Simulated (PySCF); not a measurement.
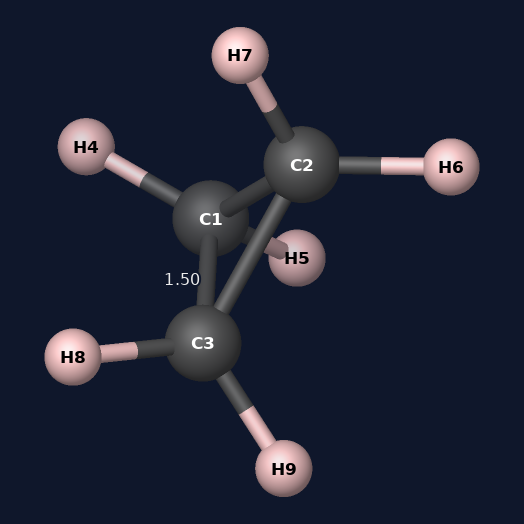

The numbers beside the sticks are distances in Å. Sticks don't show bond order. Computed geometry: PBE0-D3(BJ)/def2-SVP optimisation. No frequency run is at hand to confirm it as a minimum.

> Which of the marked bonds are single, double, triple or aromatic?

C1–C3 single.

> Give the structure as SMILES.

C1CC1

The PBE0-D3(BJ)/def2-SVP geometry optimisation behind this (9 atoms in its input) took 6 s (wall time) on one thread (processor not recorded).
